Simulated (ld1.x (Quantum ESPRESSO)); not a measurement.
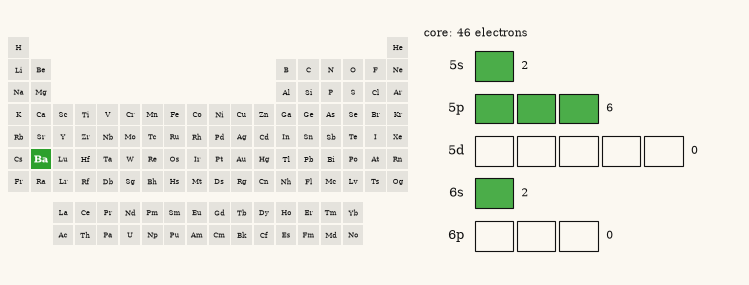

Left, the place of barium in the periodic table; right, the valence shells of the reference configuration: a box for each of the 2l + 1 orbitals, shaded by the share of the shell that is filled, with the electron count at the right.

# Pseudopotential generation for Ba (part 1 of 2)

- system: barium (Ba, Z = 56), core [Kr] 4d10, reference valence 5s2 5p6 5d0 6s2 6p0, valence charge 10.
- method: RRKJ potential, PBE, scalar-relativistic, made with ld1.x (Quantum ESPRESSO) 7.5

### Log
```
     Program LD1 v.7.5
     --------------------------- All-electron run ----------------------------

     Ba
     scalar relativistic calculation

     atomic number is 56.00
     dft =PBE   lsd =0 sic =0 latt =0  beta=0.20 tr2=1.0E-14
     Exchange-correlation= PBE
                           (   1   4   3   4   0   0   0)
     mesh =1251 r(mesh) =  99.44933 a.u. xmin = -7.00 dx = 0.01250
     1 Ry =  13.60569312 eV, c = 137.03599908

     n l     nl                  e(Ry)          e(Ha)          e(eV)
     1 0     1S 1( 2.00)     -2738.5853     -1369.2927    -37260.3516
     2 0     2S 1( 2.00)      -432.8599      -216.4299     -5889.3583
     2 1     2P 1( 6.00)      -388.1370      -194.0685     -5280.8732
     3 0     3S 1( 2.00)       -91.3707       -45.6853     -1243.1616
     3 1     3P 1( 6.00)       -77.0351       -38.5175     -1048.1154
     4 0     4S 1( 2.00)       -17.9264        -8.9632      -243.9009
     4 1     4P 1( 6.00)       -13.3031        -6.6515      -180.9974
     3 2     3D 1(10.00)       -56.2210       -28.1105      -764.9254
     5 0     5S 1( 2.00)        -2.4750        -1.2375       -33.6742
     5 1     5P 1( 6.00)        -1.3771        -0.6885       -18.7362
     4 2     4D 1(10.00)        -6.5915        -3.2957       -89.6816
     5 2     5D 1( 0.00)        -0.1483        -0.0742        -2.0184
     6 0     6S 1( 2.00)        -0.2374        -0.1187        -3.2298
     6 1     6P 1( 0.00)        -0.0914        -0.0457        -1.2431

     final scf error:  4.6E-15 reached in  24 iterations

     Etot =  -16271.136493 Ry,   -8135.568246 Ha, -221380.089882 eV

     Ekin =   17177.543448 Ry,    8588.771724 Ha,  233712.384758 eV
     Encl =  -39371.507813 Ry,  -19685.753907 Ha, -535676.653095 eV
     Eh   =    6317.763271 Ry,    3158.881635 Ha,   85957.548284 eV
     Exc  =    -394.935398 Ry,    -197.467699 Ha,   -5373.369828 eV

     normalization and overlap integrals

     s(1S/1S) =  1.000000  <r> =   0.0256  <r2> =    0.0009  r(max) =   0.0164
     s(2S/2S) =  1.000000  <r> =   0.1097  <r2> =    0.0142  r(max) =   0.0930
     s(2P/2P) =  1.000000  <r> =   0.0962  <r2> =    0.0113  r(max) =   0.0742
     s(3S/3S) =  1.000000  <r> =   0.2919  <r2> =    0.0974  r(max) =   0.2657
     s(3P/3P) =  1.000000  <r> =   0.2899  <r2> =    0.0975  r(max) =   0.2591
     s(4S/4S) =  1.000000  <r> =   0.6739  <r2> =    0.5124  r(max) =   0.6217
     s(4P/4P) =  1.000000  <r> =   0.7155  <r2> =    0.5822  r(max) =   0.6535
     s(3D/3D) =  1.000000  <r> =   0.2666  <r2> =    0.0839  r(max) =   0.2148
     s(5S/5S) =  1.000000  <r> =   1.6386  <r2> =    3.0189  r(max) =   1.4728
     s(5P/5P) =  1.000000  <r> =   1.9202  <r2> =    4.1873  r(max) =   1.6689
     s(4D/4D) =  1.000000  <r> =   0.8004  <r2> =    0.7442  r(max) =   0.6957
     s(5D/5D) =  1.000000  <r> =   3.5600  <r2> =   15.5520  r(max) =   2.4897
     s(6S/6S) =  1.000000  <r> =   4.7902  <r2> =   25.9466  r(max) =   4.1564
     s(6P/6P) =  1.000000  <r> =   6.4470  <r2> =   47.4223  r(max) =   5.4040

     ------------------------ End of All-electron run ------------------------

     --------------------- Generating NC pseudopotential ---------------------

      Generating local pot.: lloc=1, matching radius rcloc =   2.7000

      Computing core charge for nlcc:

       r > 1.16 : true rho core
       r < 1.16 : rho core = a sin(br)/r    a=  14.53  b=   2.32

      Integrated core pseudo-charge :  11.26

      Wfc   5S  rcut= 2.717  Estimated cut-off energy=       18.40 Ry
      This function has    0 nodes for 0 < r <    2.717

      Wfc   5D  rcut= 2.857  Estimated cut-off energy=       28.30 Ry
      This function has    0 nodes for 0 < r <    2.857

     ------------------- End of pseudopotential generation -------------------

     --------------------------- All-electron run ----------------------------

     Ba
     scalar relativistic calculation

     atomic number is 56.00
     dft =PBE   lsd =0 sic =0 latt =0  beta=0.20 tr2=1.0E-14
     Exchange-correlation= PBE
                           (   1   4   3   4   0   0   0)
     mesh =1251 r(mesh) =  99.44933 a.u. xmin = -7.00 dx = 0.01250
     1 Ry =  13.60569312 eV, c = 137.03599908

     n l     nl                  e(Ry)          e(Ha)          e(eV)
     1 0     1S 1( 2.00)     -2738.5853     -1369.2927    -37260.3516
     2 0     2S 1( 2.00)      -432.8599      -216.4299     -5889.3583
     2 1     2P 1( 6.00)      -388.1370      -194.0685     -5280.8732
     3 0     3S 1( 2.00)       -91.3707       -45.6853     -1243.1616
     3 1     3P 1( 6.00)       -77.0351       -38.5175     -1048.1154
     4 0     4S 1( 2.00)       -17.9264        -8.9632      -243.9009
     4 1     4P 1( 6.00)       -13.3031        -6.6515      -180.9974
     3 2     3D 1(10.00)       -56.2210       -28.1105      -764.9254
     5 0     5S 1( 2.00)        -2.4750        -1.2375       -33.6742
     5 1     5P 1( 6.00)        -1.3771        -0.6885       -18.7362
     4 2     4D 1(10.00)        -6.5915        -3.2957       -89.6816
     5 2     5D 1( 0.00)        -0.1483        -0.0742        -2.0184
     6 0     6S 1( 2.00)        -0.2374        -0.1187        -3.2298
     6 1     6P 1( 0.00)        -0.0914        -0.0457        -1.2431

     final scf error:  4.6E-15 reached in  24 iterations

     Etot =  -16271.136493 Ry,   -8135.568246 Ha, -221380.089882 eV

     Ekin =   17177.543448 Ry,    8588.771724 Ha,  233712.384758 eV
     Encl =  -39371.507813 Ry,  -19685.753907 Ha, -535676.653095 eV
     Eh   =    6317.763271 Ry,    3158.881635 Ha,   85957.548284 eV
     Exc  =    -394.935398 Ry,    -197.467699 Ha,   -5373.369828 eV

     normalization and overlap integrals

     s(1S/1S) =  1.000000  <r> =   0.0256  <r2> =    0.0009  r(max) =   0.0164
     s(2S/2S) =  1.000000  <r> =   0.1097  <r2> =    0.0142  r(max) =   0.0930
     s(2P/2P) =  1.000000  <r> =   0.0962  <r2> =    0.0113  r(max) =   0.0742
     s(3S/3S) =  1.000000  <r> =   0.2919  <r2> =    0.0974  r(max) =   0.2657
     s(3P/3P) =  1.000000  <r> =   0.2899  <r2> =    0.0975  r(max) =   0.2591
     s(4S/4S) =  1.000000  <r> =   0.6739  <r2> =    0.5124  r(max) =   0.6217
     s(4P/4P) =  1.000000  <r> =   0.7155  <r2> =    0.5822  r(max) =   0.6535
     s(3D/3D) =  1.000000  <r> =   0.2666  <r2> =    0.0839  r(max) =   0.2148
     s(5S/5S) =  1.000000  <r> =   1.6386  <r2> =    3.0189  r(max) =   1.4728
     s(5P/5P) =  1.000000  <r> =   1.9202  <r2> =    4.1873  r(max) =   1.6689
     s(4D/4D) =  1.000000  <r> =   0.8004  <r2> =    0.7442  r(max) =   0.6957
     s(5D/5D) =  1.000000  <r> =   3.5600  <r2> =   15.5520  r(max) =   2.4897
     s(6S/6S) =  1.000000  <r> =   4.7902  <r2> =   25.9466  r(max) =   4.1564
     s(6P/6P) =  1.000000  <r> =   6.4470  <r2> =   47.4223  r(max) =   5.4040

     ------------------------ End of All-electron run ------------------------

     Computing logarithmic derivative in   3.09850
     Message from routine compute phi:
     negative determinant

      ld=  -0.160449 f2ae  0.063390 faenor  0.587965

       Warning: n=3, l=1 expected 1 nodes, found 0
       Setting wfc to zero for this iteration
       (This warning will only be printed once per wavefunction)

     Computing logarithmic derivative in   3.09850
     Computing the partial wave expansion
     R is outside the sphere for l=    0 j= 0.00
       no projector for channel:   1
     R is outside the sphere for l=    2 j= 0.00

     ---------------------- Testing the pseudopotential ----------------------

     Ba
     scalar relativistic calculation

     atomic number is 56.00   valence charge is 10.00
     dft =PBE   lsd =0 sic =0 latt =0  beta=0.20 tr2=1.0E-14
     mesh =1251 r(mesh) =  99.44933 xmin = -7.00 dx = 0.01250

     n l     nl             e AE (Ry)        e PS (Ry)    De AE-PS (Ry)
     1 0     5S   1( 2.00)       -2.47501       -2.47501       -0.00000
     2 1     5P   1( 6.00)       -1.37708       -1.37709        0.00000
     3 2     5D   1( 0.00)       -0.14835       -0.14835        0.00000
     2 0     6S   1( 2.00)       -0.23738       -0.23870        0.00132
     3 1     6P   1( 0.00)       -0.09137       -0.09137        0.00000

     eps = 5.5E-15  iter = 19

     Etot =  -16271.136493 Ry,   -8135.568246 Ha, -221380.089882 eV
     Etotps =   -68.117173 Ry,     -34.058587 Ha,    -926.781356 eV

     Ekin =      11.586649 Ry,       5.793324 Ha,     157.644385 eV
     Encl =     -94.358283 Ry,     -47.179142 Ha,   -1283.809848 eV
     Ehrt =      39.823880 Ry,      19.911940 Ha,     541.831492 eV
     Ecxc =     -25.437034 Ry,     -12.718517 Ha,    -346.088485 eV
     (Ecc =     -16.072384 Ry,      -8.036192 Ha,    -218.675929 eV)
     Epseu=       0.267616 Ry,       0.133808 Ha,       3.641101 eV

     ---------------------- End of pseudopotential test ----------------------
```

### Output of the test run (extracts)
```
     ---------------------- Testing the pseudopotential ----------------------

     Ba
     scalar relativistic calculation

     atomic number is 56.00   valence charge is 10.00
     dft =PBE   lsd =0 sic =0 latt =0  beta=0.20 tr2=1.0E-14
     mesh =1251 r(mesh) =  99.44933 xmin = -7.00 dx = 0.01250

     n l     nl             e AE (Ry)        e PS (Ry)    De AE-PS (Ry)
     1 0     5S   1( 2.00)       -2.47501       -2.47501       -0.00000
     2 1     5P   1( 6.00)       -1.37708       -1.37709        0.00000
     3 2     5D   1( 0.00)       -0.14835       -0.14835        0.00000
     2 0     6S   1( 2.00)       -0.23738       -0.23870        0.00132
     3 1     6P   1( 0.00)       -0.09137       -0.09137        0.00000

     eps = 6.1E-15  iter = 21

     Etot =  -16271.136493 Ry,   -8135.568246 Ha, -221380.089881 eV
     Etotps =   -68.117175 Ry,     -34.058588 Ha,    -926.781380 eV

     Ekin =      11.586647 Ry,       5.793324 Ha,     157.644365 eV
     Encl =     -94.358284 Ry,     -47.179142 Ha,   -1283.809858 eV
     Ehrt =      39.823881 Ry,      19.911940 Ha,     541.831499 eV
     Ecxc =     -25.437035 Ry,     -12.718517 Ha,    -346.088487 eV
     (Ecc =     -16.072384 Ry,      -8.036192 Ha,    -218.675929 eV)
     Epseu=       0.267616 Ry,       0.133808 Ha,       3.641101 eV

     ---------------------- End of pseudopotential test ----------------------

     ---------------------- Testing the pseudopotential ----------------------

     Ba
     scalar relativistic calculation

     atomic number is 56.00   valence charge is 10.00
     dft =PBE   lsd =0 sic =0 latt =0  beta=0.20 tr2=1.0E-14
     mesh =1251 r(mesh) =  99.44933 xmin = -7.00 dx = 0.01250

     n l     nl             e AE (Ry)        e PS (Ry)    De AE-PS (Ry)
     1 0     5S   1( 2.00)       -2.89147       -2.89937        0.00790  !
     2 1     5P   1( 6.00)       -1.79045       -1.79738        0.00693  !
     3 2     5D   1( 0.00)       -0.51980       -0.53107        0.01127  !
     2 0     6S   1( 1.00)       -0.55743       -0.58022        0.02279  !
     3 1     6P   1( 0.00)       -0.36654       -0.36654        0.00000

     eps = 5.9E-16  iter = 14

     Etot =  -16270.742401 Ry,   -8135.371201 Ha, -221374.727994 eV
     Etotps =   -67.711737 Ry,     -33.855869 Ha,    -921.265116 eV
     dEtot_ae =       0.394091 Ry
     dEtot_ps =       0.405438 Ry,   Delta E=      -0.011346 Ry

     Ekin =      11.428505 Ry,       5.714252 Ha,     155.492726 eV
     Encl =     -90.185178 Ry,     -45.092589 Ha,   -1227.031850 eV
     Ehrt =      35.895472 Ry,      17.947736 Ha,     488.382778 eV
     Ecxc =     -25.088654 Ry,     -12.544327 Ha,    -341.348525 eV
     (Ecc =     -16.072384 Ry,      -8.036192 Ha,    -218.675929 eV)
     Epseu=       0.238118 Ry,       0.119059 Ha,       3.239756 eV

     ---------------------- End of pseudopotential test ----------------------

     ---------------------- Testing the pseudopotential ----------------------

     Ba
     scalar relativistic calculation

     atomic number is 56.00   valence charge is 10.00
     dft =PBE   lsd =0 sic =0 latt =0  beta=0.20 tr2=1.0E-14
     mesh =1251 r(mesh) =  99.44933 xmin = -7.00 dx = 0.01250

     n l     nl             e AE (Ry)        e PS (Ry)    De AE-PS (Ry)
     1 0     5S   1( 2.00)       -3.37958       -3.39139        0.01182  !
     2 1     5P   1( 6.00)       -2.27161       -2.28194        0.01032  !
     3 2     5D   1( 0.00)       -0.94884       -0.96973        0.02089  !
     2 0     6S   1( 0.00)       -0.90720       -0.96049        0.05329  !
     3 1     6P   1( 0.00)       -0.65975       -0.65975        0.00000

     eps = 2.6E-15  iter = 12

     Etot =  -16270.008742 Ry,   -8135.004371 Ha, -221364.746053 eV
     Etotps =   -66.943913 Ry,     -33.471957 Ha,    -910.818339 eV
     dEtot_ae =       1.127751 Ry
     dEtot_ps =       1.173262 Ry,   Delta E=      -0.045511 Ry

     Ekin =      11.149547 Ry,       5.574774 Ha,     151.697316 eV
     Encl =     -85.346334 Ry,     -42.673167 Ha,   -1161.196024 eV
     Ehrt =      31.774540 Ry,      15.887270 Ha,     432.314639 eV
     Ecxc =     -24.699202 Ry,     -12.349601 Ha,    -336.049761 eV
     (Ecc =     -16.072384 Ry,      -8.036192 Ha,    -218.675929 eV)
     Epseu=       0.177535 Ry,       0.088768 Ha,       2.415491 eV

     ---------------------- End of pseudopotential test ----------------------

     ---------------------- Testing the pseudopotential ----------------------

     Ba
     scalar relativistic calculation

     atomic number is 56.00   valence charge is 10.00
     dft =PBE   lsd =0 sic =0 latt =0  beta=0.20 tr2=1.0E-14
     mesh =1251 r(mesh) =  99.44933 xmin = -7.00 dx = 0.01250

     n l     nl             e AE (Ry)        e PS (Ry)    De AE-PS (Ry)
     1 0     5S   1( 2.00)       -2.67327       -2.67737        0.00411
     2 1     5P   1( 6.00)       -1.57418       -1.57782        0.00364
     3 2     5D   1( 0.00)       -0.32586       -0.33141        0.00556  !
     2 0     6S   1( 1.50)       -0.39253       -0.40343        0.01089  !
     3 1     6P   1( 0.00)       -0.22389       -0.22389        0.00000

     eps = 8.1E-15  iter = 14

     Etot =  -16270.979487 Ry,   -8135.489744 Ha, -221377.953717 eV
     Etotps =   -67.957204 Ry,     -33.978602 Ha,    -924.604867 eV
     dEtot_ae =       0.157005 Ry
     dEtot_ps =       0.159971 Ry,   Delta E=      -0.002966 Ry

     Ekin =      11.522853 Ry,       5.761427 Ha,     156.776404 eV
     Encl =     -92.367858 Ry,     -46.183929 Ha,   -1256.728733 eV
     Ehrt =      37.902040 Ry,      18.951020 Ha,     515.683529 eV
     Ecxc =     -25.270437 Ry,     -12.635219 Ha,    -343.821814 eV
     (Ecc =     -16.072384 Ry,      -8.036192 Ha,    -218.675929 eV)
     Epseu=       0.256198 Ry,       0.128099 Ha,       3.485747 eV

     ---------------------- End of pseudopotential test ----------------------

     ---------------------- Testing the pseudopotential ----------------------

     Ba
     scalar relativistic calculation

     atomic number is 56.00   valence charge is 10.00
     dft =PBE   lsd =0 sic =0 latt =0  beta=0.20 tr2=1.0E-14
     mesh =1251 r(mesh) =  99.44933 xmin = -7.00 dx = 0.01250

     n l     nl             e AE (Ry)        e PS (Ry)    De AE-PS (Ry)
     1 0     5S   1( 2.00)       -2.63779       -3.39139        0.75361  !
     2 1     5P   1( 6.00)       -1.53512       -2.28194        0.74682  !
     3 2     5D   1( 0.00)       -0.26249       -0.26249        0.00000
     2 0     6S   1( 0.00)       -0.31598       -0.41077        0.09479  !
     3 1     6P   1( 2.00)       -0.15757       -0.15757        0.00000

     eps = 5.9E-15  iter = 36

     Etot =  -16270.832147 Ry,   -8135.416073 Ha, -221375.949044 eV
     Etotps =   -67.259043 Ry,     -33.629521 Ha,    -915.105894 eV
     dEtot_ae =       0.304346 Ry
     dEtot_ps =       0.858132 Ry,   Delta E=      -0.553786 Ry

     Ekin =      10.834418 Ry,       5.417209 Ha,     147.409762 eV
     Encl =     -85.346334 Ry,     -42.673167 Ha,   -1161.196026 eV
     Ehrt =      31.774540 Ry,      15.887270 Ha,     432.314641 eV
     Ecxc =     -24.699202 Ry,     -12.349601 Ha,    -336.049762 eV
     (Ecc =     -16.072384 Ry,      -8.036192 Ha,    -218.675929 eV)
     Epseu=       0.177535 Ry,       0.088768 Ha,       2.415491 eV

     ---------------------- End of pseudopotential test ----------------------

     ---------------------- Testing the pseudopotential ----------------------

     Ba
     scalar relativistic calculation

     atomic number is 56.00   valence charge is 10.00
     dft =PBE   lsd =0 sic =0 latt =0  beta=0.20 tr2=1.0E-14
     mesh =1251 r(mesh) =  99.44933 xmin = -7.00 dx = 0.01250

     n l     nl             e AE (Ry)        e PS (Ry)    De AE-PS (Ry)
     1 0     5S   1( 2.00)       -2.55960       -2.89937        0.33977  !
     2 1     5P   1( 6.00)       -1.45946       -1.79738        0.33792  !
     3 2     5D   1( 0.00)       -0.20816       -0.27061        0.06245  !
     2 0     6S   1( 1.00)       -0.27994       -0.58022        0.30028  !
     3 1     6P   1( 1.00)       -0.12773       -0.12773        0.00000

     eps = 1.4E-15  iter = 16

     Etot =  -16270.987348 Ry,   -8135.493674 Ha, -221378.060664 eV
     Etotps =   -67.839471 Ry,     -33.919735 Ha,    -923.003018 eV
     dEtot_ae =       0.149145 Ry
     dEtot_ps =       0.277705 Ry,   Delta E=      -0.128560 Ry

     Ekin =      11.300771 Ry,       5.650386 Ha,     153.754824 eV
     Encl =     -90.185178 Ry,     -45.092589 Ha,   -1227.031851 eV
     Ehrt =      35.895472 Ry,      17.947736 Ha,     488.382779 eV
     Ecxc =     -25.088654 Ry,     -12.544327 Ha,    -341.348526 eV
     (Ecc =     -16.072384 Ry,      -8.036192 Ha,    -218.675929 eV)
     Epseu=       0.238118 Ry,       0.119059 Ha,       3.239756 eV

     ---------------------- End of pseudopotential test ----------------------

     ---------------------- Testing the pseudopotential ----------------------

     Ba
     scalar relativistic calculation

     atomic number is 56.00   valence charge is 10.00
     dft =PBE   lsd =0 sic =0 latt =0  beta=0.20 tr2=1.0E-14
     mesh =1251 r(mesh) =  99.44933 xmin = -7.00 dx = 0.01250

     n l     nl             e AE (Ry)        e PS (Ry)    De AE-PS (Ry)
     1 0     5S   1( 1.00)       -3.24599       -3.26133        0.01534  !
     2 1     5P   1( 6.00)       -2.10082       -2.10410        0.00328
     3 2     5D   1( 0.00)       -0.71146       -0.70674       -0.00472
     2 0     6S   1( 2.00)       -0.66534       -0.67363        0.00828  !
     3 1     6P   1( 0.00)       -0.43880       -0.43880        0.00000

     eps = 8.3E-15  iter = 18

     Etot =  -16268.284845 Ry,   -8134.142422 Ha, -221341.291238 eV
     Etotps =   -65.256898 Ry,     -32.628449 Ha,    -887.865331 eV
     dEtot_ae =       2.851648 Ry
     dEtot_ps =       2.860277 Ry,   Delta E=      -0.008629 Ry

     Ekin =      11.958443 Ry,       5.979222 Ha,     162.702912 eV
     Encl =     -86.215292 Ry,     -43.107646 Ha,   -1173.018811 eV
     Ehrt =      33.230249 Ry,      16.615124 Ha,     452.120566 eV
     Ecxc =     -24.525044 Ry,     -12.262522 Ha,    -333.680229 eV
     (Ecc =     -16.072384 Ry,      -8.036192 Ha,    -218.675929 eV)
     Epseu=       0.294747 Ry,       0.147373 Ha,       4.010232 eV

     ---------------------- End of pseudopotential test ----------------------

     ---------------------- Testing the pseudopotential ----------------------

     Ba
     scalar relativistic calculation

     atomic number is 56.00   valence charge is 10.00
     dft =PBE   lsd =0 sic =0 latt =0  beta=0.20 tr2=1.0E-14
     mesh =1251 r(mesh) =  99.44933 xmin = -7.00 dx = 0.01250

     n l     nl             e AE (Ry)        e PS (Ry)    De AE-PS (Ry)
     1 0     5S   1( 2.00)       -2.42468       -2.42846        0.00377
     2 1     5P   1( 6.00)       -1.33108       -1.33289        0.00181
     3 2     5D   1( 0.50)       -0.12135       -0.12298        0.00163
     2 0     6S   1( 1.50)       -0.21974       -0.22416        0.00442
     3 1     6P   1( 0.00)       -0.08168       -0.08168        0.00000

     eps = 4.7E-15  iter = 29

     Etot =  -16271.089625 Ry,   -8135.544812 Ha, -221379.452209 eV
     Etotps =   -68.069180 Ry,     -34.034590 Ha,    -926.128379 eV
     dEtot_ae =       0.046868 Ry
     dEtot_ps =       0.047995 Ry,   Delta E=      -0.001127 Ry

     Ekin =      11.824280 Ry,       5.912140 Ha,     160.877529 eV
     Encl =     -94.933609 Ry,     -47.466804 Ha,   -1291.637550 eV
     Ehrt =      40.244153 Ry,      20.122076 Ha,     547.549592 eV
     Ecxc =     -25.472865 Ry,     -12.736432 Ha,    -346.575980 eV
     (Ecc =     -16.072384 Ry,      -8.036192 Ha,    -218.675929 eV)
     Epseu=       0.268860 Ry,       0.134430 Ha,       3.658031 eV

     ---------------------- End of pseudopotential test ----------------------
```

(Continued in part 2.) Outcome of the run: generated; ld1.x warns of wrong node counts.

Time and hardware: the calculation behind this needed 1.4 s on one thread (processor not recorded).
